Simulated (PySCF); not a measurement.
# C₆H₉FNO+: a tour of settings

Which settings matter for C₆H₉FNO+ (`C=C(F)CC#[N+]COC`)?

Computed with PySCF 2.14.0, with density-fitted response routines of our own, on a single molecule, in the gas phase or a continuum. Atoms are numbered from 0 throughout.

## 1. The molecule as given

18 atoms, charge 1, multiplicity 1; geometry from: GFN2-xTB.

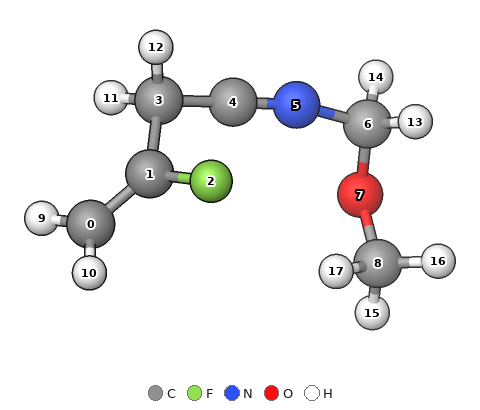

The starting geometry (carbon grey, fluorine green, nitrogen blue, oxygen red, hydrogen white), atoms numbered.

## 2. NMR shieldings: PBE0/def2-SVPD

Job settings and geometry (Å):

```
{"job": {"kind": "nmr", "xc": "PBE0", "basis": "def2-SVPD", "pop": false, "scf": {"guess": "atom"}}, "charge": 1, "multiplicity": 1}
C      2.951349    -0.231065    -1.468213
C      2.266637    -0.269713    -0.347343
F      2.179494     0.788130     0.476131
C      1.494847    -1.465405     0.211489
C      0.175167    -1.074836     0.504910
N     -0.860531    -0.664695     0.801528
C     -2.186789    -0.133495     0.823941
O     -2.548170     0.310568    -0.412495
C     -2.169351     1.642259    -0.745435
H      3.017046    -1.076374    -2.126816
H      3.490347     0.659136    -1.744644
H      1.502986    -2.291215    -0.505876
H      1.976033    -1.800883     1.141627
H     -2.189958     0.640719     1.608524
H     -2.846028    -0.963285     1.111363
H     -2.597094     1.826841    -1.727438
H     -2.581748     2.355295    -0.027755
H     -1.082996     1.754335    -0.795709
```

With the program's defaults for keys left out, this is: GIAO PBE0/def2-SVPD NMR shielding, non-relativistic, gas phase.

Run with:

```console
$ OMP_NUM_THREADS=1 python probes_run.py task.json out
```

This one command runs all jobs of the session in turn.

Output:

```text
final grid: 149400 points
cycle   1  E = -462.4532465291  dE =  2.847e+00  |g| = 1.035e+00  |ddm| = 7.952e+00
cycle   2  E = -462.2669304333  dE =  1.863e-01  |g| = 1.372e+00  |ddm| = 3.886e+00
cycle   3  E = -462.6667835504  dE = -3.999e-01  |g| = 3.690e-01  |ddm| = 2.056e+00
cycle   4  E = -462.6960408975  dE = -2.926e-02  |g| = 1.075e-01  |ddm| = 5.426e-01
cycle   5  E = -462.6978802610  dE = -1.839e-03  |g| = 5.634e-02  |ddm| = 1.518e-01
cycle   6  E = -462.6985047822  dE = -6.245e-04  |g| = 1.012e-02  |ddm| = 5.917e-02
cycle   7  E = -462.6985251602  dE = -2.038e-05  |g| = 2.099e-03  |ddm| = 1.633e-02
cycle   8  E = -462.6985261483  dE = -9.881e-07  |g| = 5.576e-04  |ddm| = 3.652e-03
cycle   9  E = -462.6985262043  dE = -5.593e-08  |g| = 2.440e-04  |ddm| = 1.113e-03
cycle  10  E = -462.6985262155  dE = -1.127e-08  |g| = 5.892e-05  |ddm| = 3.797e-04
cycle  11  E = -462.6985262163  dE = -7.736e-10  |g| = 1.524e-05  |ddm| = 1.142e-04
converged SCF energy = -462.6985262163

GIAO shielding tensors (ppm)
atom      isotropic    diamagn.    paramagn.     s11        s22        s33       span
  0 C       89.728     278.211    -188.483    -10.286    106.246    173.223    183.509
  1 C       48.925     247.986    -199.061    -41.203     85.458    102.521    143.724
  2 F      295.423     471.846    -176.423    220.744    308.102    357.423    136.679
  3 C      176.198     287.826    -111.628    160.695    178.216    189.682     28.987
  4 C       76.026     305.882    -229.856    -10.608     -7.824    246.509    257.117
  5 N       99.192     302.848    -203.656    -22.849     -4.870    325.295    348.143
  6 C      120.330     249.583    -129.254     90.358    118.432    152.199     61.841
  7 O      293.543     375.566     -82.023    227.473    320.943    332.212    104.738
  8 C      136.112     250.242    -114.131    100.919    115.813    191.603     90.684
  9 H       26.277      34.786      -8.510     23.463     25.248     30.118      6.655
 10 H       25.903      26.799      -0.896     22.997     24.817     29.895      6.898
 11 H       27.805      29.074      -1.269     23.467     26.577     33.370      9.903
 12 H       27.344      21.959       5.384     22.956     25.717     33.358     10.402
 13 H       26.557      27.548      -0.991     22.204     26.636     30.831      8.627
 14 H       25.924      25.952      -0.028     20.784     25.884     31.104     10.319
 15 H       27.485      28.783      -1.298     24.070     25.208     33.176      9.106
 16 H       28.080      25.450       2.629     24.625     25.869     33.746      9.121
 17 H       27.954      39.502     -11.548     23.725     27.598     32.538      8.813
```

Wall time 53 s (1 thread of Intel Xeon Platinum 8488C, shared host); peak memory 0.99 GiB.

Shifts follow as δ = σ(reference) − σ, with reference shieldings (ppm) from runs at the same level and on the same kind of geometry: ¹H TMS 31.88, ¹³C TMS 194.1, ¹⁹F CFCl3 198.6, ¹⁵N NH3 269.2, ¹⁷O H2O 338.3. The references are single molecules in the gas phase, so shifts against H2O, NH3, PH3, H3PO4 or CFCl3 are not on the usual liquid scales and can be off by tens of ppm. Atoms listed in one row are averaged.

```tsv
atoms	environment	σ (ppm)	δ (ppm)
C1	fully substituted alkene carbon bonded to F	48.9	145.2
C4	nitrilium-type carbon	76.0	118.1
C0	terminal =CH2 carbon	89.7	104.4
C6	sp3 CH2 bonded to N and O	120.3	73.8
C8	methyl carbon bonded to O	136.1	58.0
C3	allylic sp3 CH2	176.2	17.9
H10	hydrogen on a terminal =CH2 carbon	25.90	5.97
H13, H14	hydrogen on an sp3 CH2 bonded to N and O	26.24	5.64
H9	hydrogen on a terminal =CH2 carbon	26.28	5.60
H11, H12	hydrogen on an allylic sp3 CH2	27.57	4.30
H15, H16, H17	hydrogen on a methyl carbon bonded to O	27.84	4.04
F2	vinylic fluorine	295.4	-96.8
N5	nitrogen bonded to 2 C	99.2	170.0
O7	ether oxygen	293.5	44.8
```

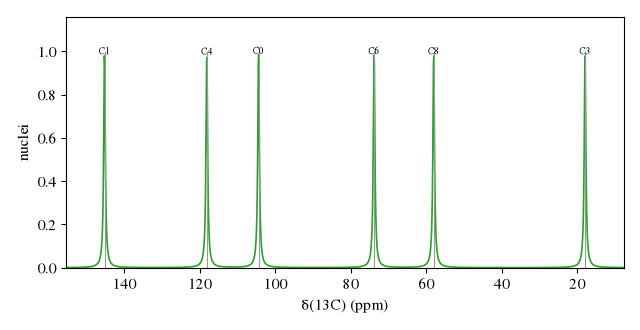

¹³C lines at the computed shifts, without couplings. Lines are broadened to a width of 0.51 ppm (Lorentzian).

Orbitals, density, ELF and potential are computed afterwards from the orbital file.

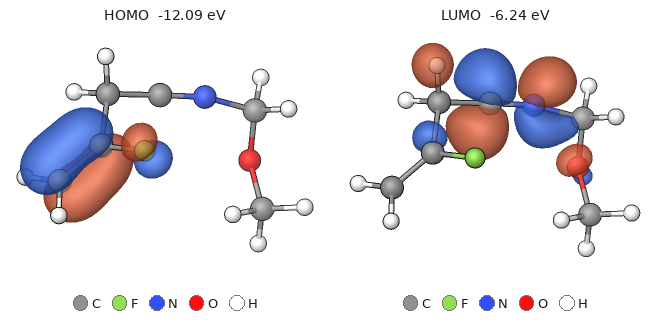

Frontier orbitals at PBE0/def2-SVPD; each surface holds 70 % of the orbital's density, blue and red mark the sign.

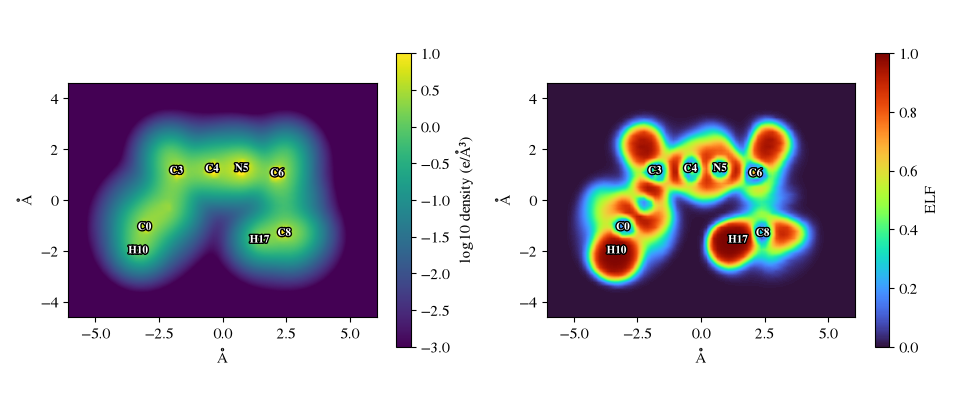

Density (left) and ELF (right) in a plane through or near 8 of the atoms.

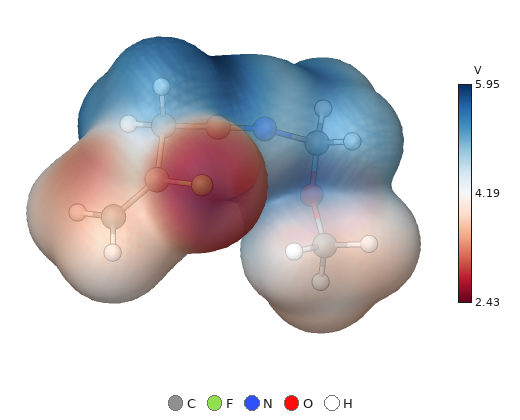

Electrostatic potential on the surface of density 0.002 e/bohr³; red is low, blue high. It runs from 2.43 V near O7 to 5.95 V near C4.

## 3. NMR shieldings: mPW1PW91/pcSseg-1

Settings changed since step 2:

```diff
@@ -1,2 +1,2 @@
-{"job": {"kind": "nmr", "xc": "PBE0", "basis": "def2-SVPD", "pop": false, "scf": {"guess": "atom"}}, "charge": 1, "multiplicity": 1}
+{"job": {"kind": "nmr", "xc": "mPW1PW91", "basis": "pcSseg-1", "pop": false}, "charge": 1, "multiplicity": 1}
 C      2.951349    -0.231065    -1.468213
```

With the program's defaults for keys left out, this is: GIAO mPW1PW91/pcSseg-1 NMR shielding, non-relativistic, gas phase.

Output:

```text
coarse grid: 15336 points
cycle   1  E = -463.1681959924  dE =  1.711e+00  |g| = 7.830e-01  |ddm| = 3.721e+00
cycle   2  E = -462.9368321410  dE =  2.314e-01  |g| = 1.320e+00  |ddm| = 1.656e+00
cycle   3  E = -463.2887308412  dE = -3.519e-01  |g| = 1.735e-01  |ddm| = 1.099e+00
cycle   4  E = -463.2927632487  dE = -4.032e-03  |g| = 1.085e-01  |ddm| = 1.696e-01
cycle   5  E = -463.2947387870  dE = -1.976e-03  |g| = 4.434e-02  |ddm| = 7.157e-02
cycle   6  E = -463.2951076531  dE = -3.689e-04  |g| = 9.971e-03  |ddm| = 2.807e-02
cycle   7  E = -463.2951235084  dE = -1.586e-05  |g| = 2.878e-03  |ddm| = 7.363e-03
cycle   8  E = -463.2951252480  dE = -1.740e-06  |g| = 4.241e-04  |ddm| = 2.198e-03
final grid: 149400 points
cycle   9  E = -463.3674719804  dE = -4.156e-05  |g| = 8.050e-03  |ddm| = 2.470e-02
cycle  10  E = -463.3674625866  dE =  9.394e-06  |g| = 1.112e-02  |ddm| = 1.116e-02
cycle  11  E = -463.3674845716  dE = -2.198e-05  |g| = 1.208e-03  |ddm| = 6.798e-03
cycle  12  E = -463.3674848592  dE = -2.876e-07  |g| = 2.271e-04  |ddm| = 9.939e-04
cycle  13  E = -463.3674848598  dE = -6.303e-10  |g| = 2.260e-04  |ddm| = 2.508e-04
cycle  14  E = -463.3674848703  dE = -1.047e-08  |g| = 4.055e-05  |ddm| = 1.310e-04
cycle  15  E = -463.3674848706  dE = -3.308e-10  |g| = 9.945e-06  |ddm| = 3.173e-05
converged SCF energy = -463.3674848706

GIAO shielding tensors (ppm)
atom      isotropic    diamagn.    paramagn.     s11        s22        s33       span
  0 C       71.982     255.621    -183.640    -34.882     92.348    158.479    193.362
  1 C       31.187     252.654    -221.466    -66.948     70.321     90.189    157.137
  2 F      270.039     479.702    -209.663    187.403    291.934    330.781    143.377
  3 C      163.793     251.239     -87.446    146.491    165.677    179.211     32.720
  4 C       59.326     271.522    -212.196    -36.662    -31.436    246.077    282.740
  5 N       75.213     340.342    -265.129    -59.001    -38.240    322.881    381.882
  6 C      106.072     244.875    -138.803     75.763    105.081    137.371     61.607
  7 O      276.597     393.862    -117.265    195.851    308.944    324.995    129.144
  8 C      123.016     249.055    -126.039     85.763    100.783    182.503     96.739
  9 H       26.112      29.223      -3.111     23.126     25.142     30.067      6.942
 10 H       25.565      28.103      -2.538     22.515     24.093     30.086      7.571
 11 H       27.713      28.426      -0.713     23.395     26.340     33.405     10.010
 12 H       27.095      25.765       1.330     22.713     25.392     33.179     10.466
 13 H       26.591      29.216      -2.626     22.295     26.625     30.852      8.557
 14 H       25.807      25.853      -0.047     20.701     25.715     31.004     10.303
 15 H       27.205      28.483      -1.278     23.659     24.815     33.143      9.484
 16 H       27.975      28.636      -0.661     24.478     25.710     33.736      9.259
 17 H       27.945      34.630      -6.684     23.606     27.597     32.634      9.028
```

Run time: 29 s. Hardware: 1 thread of Intel Xeon Platinum 8488C, shared host; peak memory 1 GiB.

This run: δ C1 154.9, C4 126.7, C0 114.1, C6 80.0, H10 6.20, H9 5.65 ppm.

## 4. Spin-spin couplings: BHandHLYP/6-311G**

Settings changed since step 3:

```diff
@@ -1,2 +1,2 @@
-{"job": {"kind": "nmr", "xc": "mPW1PW91", "basis": "pcSseg-1", "pop": false}, "charge": 1, "multiplicity": 1}
+{"job": {"kind": "j", "xc": "BHandHLYP", "basis": "6-311G**", "scf": {"guess": "vsap"}}, "charge": 1, "multiplicity": 1}
 C      2.951349    -0.231065    -1.468213
```

With the program's defaults for keys left out, this is: BHandHLYP/6-311G** indirect spin-spin coupling, non-relativistic, gas phase.

Output:

```text
final grid: 149400 points
cycle   1  E = -462.3267289848  dE = -2.829e-01  |g| = 2.161e+00  |ddm| = 3.418e+00
cycle   2  E = -462.2837892314  dE =  4.294e-02  |g| = 2.375e+00  |ddm| = 3.138e+00
cycle   3  E = -463.3741732749  dE = -1.090e+00  |g| = 3.385e-01  |ddm| = 1.300e+00
cycle   4  E = -463.3903084646  dE = -1.614e-02  |g| = 2.028e-01  |ddm| = 2.673e-01
cycle   5  E = -463.3980972187  dE = -7.789e-03  |g| = 6.262e-02  |ddm| = 1.191e-01
cycle   6  E = -463.3988285368  dE = -7.313e-04  |g| = 6.308e-03  |ddm| = 3.492e-02
cycle   7  E = -463.3988412263  dE = -1.269e-05  |g| = 2.323e-03  |ddm| = 8.439e-03
cycle   8  E = -463.3988430270  dE = -1.801e-06  |g| = 7.444e-04  |ddm| = 2.624e-03
cycle   9  E = -463.3988432242  dE = -1.972e-07  |g| = 3.604e-04  |ddm| = 1.004e-03
cycle  10  E = -463.3988432614  dE = -3.716e-08  |g| = 1.053e-04  |ddm| = 3.208e-04
cycle  11  E = -463.3988432681  dE = -6.715e-09  |g| = 2.397e-05  |ddm| = 1.711e-04
cycle  12  E = -463.3988432685  dE = -4.086e-10  |g| = 1.379e-05  |ddm| = 4.269e-05
converged SCF energy = -463.3988432685

Indirect spin-spin couplings (Hz)
  i      j    bonds     total        FC       PSO       DSO        SD
  0 C    2 F    2     26.072    32.976   -21.361    -0.292    14.749
  0 C    9 H    1    173.149   172.232     0.270     0.647         -
  0 C   10 H    1    174.396   173.548     0.194     0.655         -
  0 C   11 H    3      1.276     1.565    -0.318     0.029         -
  0 C   12 H    3      5.676     5.766     0.259    -0.349         -
  1 C    2 F    1   -309.480  -297.098    -8.590     0.925    -4.717
  1 C    9 H    2      3.025     4.566    -1.206    -0.335         -
  1 C   10 H    2    -11.391    -9.764    -1.292    -0.335         -
  1 C   11 H    2     -5.772    -5.781    -0.068     0.076         -
  1 C   12 H    2    -16.283   -16.389     0.016     0.091         -
  1 C   13 H    5      1.403     1.427     0.077    -0.101         -
  1 C   14 H    5      2.865     2.895     0.159    -0.189         -
  2 F    3 C    2     29.196    33.191    -4.738    -0.013     0.757
  2 F    4 C    3     -6.515    -6.184    -0.617     0.205     0.082
  2 F    9 H    3     30.276    34.452    -2.489    -2.317     0.631
  2 F   10 H    3      7.615    11.947    -3.314    -0.260    -0.758
  2 F   11 H    3     21.373    23.144     0.203    -2.019     0.045
  2 F   12 H    3     -6.120    -7.006     1.405    -0.219    -0.300
  2 F   17 H    8      0.156     0.056    -0.952     1.118    -0.066
  3 C    9 H    3      4.394     4.434    -0.077     0.038         -
  3 C   10 H    3     10.700    10.816     0.339    -0.455         -
  3 C   11 H    1    149.612   148.089     0.601     0.922         -
  3 C   12 H    1    150.191   148.607     0.647     0.937         -
  3 C   13 H    4     -1.348    -1.317     0.200    -0.231         -
  3 C   14 H    4     -1.931    -1.896     0.193    -0.228         -
  4 C    9 H    4     -2.113    -2.144     0.132    -0.101         -
  4 C   10 H    4     -1.754    -1.738     0.238    -0.253         -
  4 C   11 H    2    -13.299   -13.097    -0.188    -0.013         -
  4 C   12 H    2    -17.429   -17.300    -0.154     0.025         -
  4 C   13 H    3      8.393     7.932     0.946    -0.486         -
  4 C   14 H    3      6.580     6.213     0.826    -0.459         -
  4 C   17 H    5      0.453     0.566    -0.284     0.171         -
  5 N   10 H    5     -0.243    -0.265    -0.068     0.090         -
  5 N   11 H    3     -5.138    -4.910    -0.388     0.160         -
  5 N   12 H    3     -4.137    -3.951    -0.323     0.137         -
  5 N   13 H    2      0.592     0.492     0.132    -0.032         -
  5 N   14 H    2      2.938     2.868     0.088    -0.017         -
  5 N   15 H    4      0.168     0.158    -0.108     0.117         -
  5 N   16 H    4     -0.431    -0.434    -0.056     0.059         -
  5 N   17 H    4     -0.466    -0.412     0.058    -0.113         -
  6 C   11 H    4     -1.551    -1.507     0.170    -0.214         -
  6 C   12 H    4     -1.474    -1.415     0.169    -0.228         -
  6 C   13 H    1    171.712   170.858    -0.225     1.078         -
  6 C   14 H    1    179.789   178.943    -0.192     1.038         -
  6 C   15 H    3     14.836    14.981     0.465    -0.610         -
  6 C   16 H    3      1.954     2.058    -0.087    -0.017         -
  6 C   17 H    3      2.894     3.035    -0.070    -0.071         -
  7 O   12 H    5     -0.527    -0.540    -0.110     0.123         -
  7 O   13 H    2     -2.050    -1.906    -0.313     0.168         -
  7 O   14 H    2    -11.518   -11.323    -0.282     0.087         -
  7 O   15 H    2    -12.522   -11.811    -0.759     0.049         -
  7 O   16 H    2     -1.839    -1.487    -0.489     0.136         -
  7 O   17 H    2     -2.290    -1.875    -0.536     0.121         -
  8 C   12 H    6     -0.152    -0.112     0.149    -0.189         -
  8 C   13 H    3      5.142     5.121    -0.035     0.056         -
  8 C   14 H    3      7.924     8.080     0.455    -0.611         -
  8 C   15 H    1    157.488   156.676     0.111     0.701         -
  8 C   16 H    1    150.310   149.377     0.188     0.745         -
  8 C   17 H    1    145.570   144.536     0.241     0.793         -
  9 H   10 H    2    -10.763   -10.465     3.215    -3.513         -
  9 H   11 H    4      0.352     0.148    -1.243     1.448         -
  9 H   12 H    4     -3.946    -3.779     0.828    -0.995         -
 10 H   11 H    4      0.442     0.777     1.291    -1.626         -
 10 H   12 H    4     -4.577    -4.285     1.352    -1.644         -
 11 H   12 H    2    -23.172   -23.014     1.981    -2.140         -
 11 H   13 H    5      4.897     5.105     0.944    -1.151         -
 11 H   14 H    5      4.172     4.299     0.490    -0.617         -
 12 H   13 H    5      1.626     1.758     0.529    -0.660         -
 12 H   14 H    5      0.799     0.932     0.598    -0.731         -
 13 H   14 H    2    -19.455   -19.265     1.944    -2.134         -
 13 H   15 H    4     -0.687    -0.335     1.542    -1.894         -
 13 H   16 H    4      0.386     0.129    -1.347     1.604         -
 14 H   15 H    4     -0.153     0.182     1.660    -1.996         -
 14 H   16 H    4     -0.632    -0.343     1.212    -1.501         -
 14 H   17 H    4     -1.123    -0.730     1.745    -2.137         -
 15 H   16 H    2    -14.994   -14.642     2.282    -2.634         -
 15 H   17 H    2    -14.519   -14.207     2.190    -2.503         -
 16 H   17 H    2     -9.610    -9.338     2.157    -2.428         -
```

It took 54 s on 1 thread of Intel Xeon Platinum 8488C, shared host; peak memory 0.96 GiB.

This basis has no tight s functions, so the Fermi-contact terms are rough.

Beyond four bonds or across contacts, the largest of 1 Hz or more: H11–H13 4.9 Hz, H11–H14 4.2 Hz, C1–H14 2.9 Hz, H12–H13 1.6 Hz.

A choice of the couplings up to four bonds, sorted by the number of bonds, with means over like pairs; isotopes 13C, 19F, 1H, 15N, 17O:

```tsv
pair	bonds	J (Hz)	Fermi contact (Hz)	dihedral (°)
C1–F2	1	-309.5	-297.1	–
C6–H13	1	175.8	174.9	–
C0–H10	1	174.4	173.5	–
C0–H9	1	173.1	172.2	–
C8–H15	1	151.1	150.2	–
C3–H11	1	149.9	148.3	–
F2–C3	2	29.2	33.2	–
C0–F2	2	26.1	33.0	–
H11–H12	2	-23.2	-23.0	–
H13–H14	2	-19.5	-19.3	–
C4–H11	2	-15.4	-15.2	–
H15–H16	2	-13.0	-12.7	–
C1–H10	2	-11.4	-9.8	–
C1–H11	2	-11.0	-11.1	–
H9–H10	2	-10.8	-10.5	–
F2–H9	3	30.3	34.5	-180
C3–H10	3	10.7	10.8	-178
F2–H11	3	7.6	8.1	–
F2–H10	3	7.6	11.9	2
C4–H13	3	7.5	7.1	–
C6–H15	3	6.6	6.7	–
C8–H13	3	6.5	6.6	–
F2–C4	3	-6.5	-6.2	53
N5–H11	3	-4.6	-4.4	–
C4–H9	4	-2.1	-2.1	–
H10–H11	4	-2.1	-1.8	–
H9–H11	4	-1.8	-1.8	–
C4–H10	4	-1.8	-1.7	–
C3–H13	4	-1.6	-1.6	–
C6–H11	4	-1.5	-1.5	–
```

Means hide unlike values in this fixed geometry: C1–H11 from -16.3 to -5.8 Hz; F2–H11 from -6.1 to 21.4 Hz; C6–H15 from 2.0 to 14.8 Hz. They hold only if the pairs exchange fast.

The spin-dipole term was solved for some atoms only; pairs without it lack that part.

The response was solved for the nuclei of F, H alone, so couplings that need other nuclei can be missing.

Quadrupole couplings from the field gradients of the same density:

```tsv
atom	isotope	eQq/h (MHz)	η
O7	17O	-12.7	0.82
N5	14N	0.512	0.49
```

Shifts (PBE0/def2-SVPD, unscaled) and these couplings together give the proton spectrum at 400 MHz below.

¹H NMR δ 5.97 (ddt, J = 10.8, 7.6, 2.1 Hz, 1H), 5.64 (t, J = 2.9 Hz, 2H), 5.60 (ddt, J = 30.3, 10.8, 1.8 Hz, 1H), 4.30 (dtt, J = 7.6, 2.9, 1.9 Hz, 2H), 4.04 (s, 3H). The letters are first-order; like nuclei with unlike couplings give more lines.

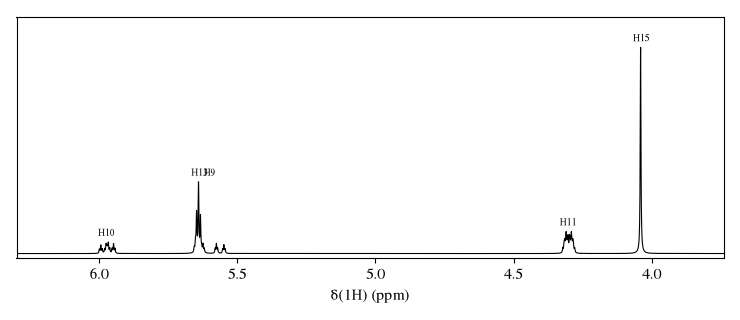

Simulated proton spectrum at 400 MHz, by exact diagonalisation of each spin system; lines 1.2 Hz wide, exchangeable protons uncoupled.

(Part 1 of 2 ends here.)
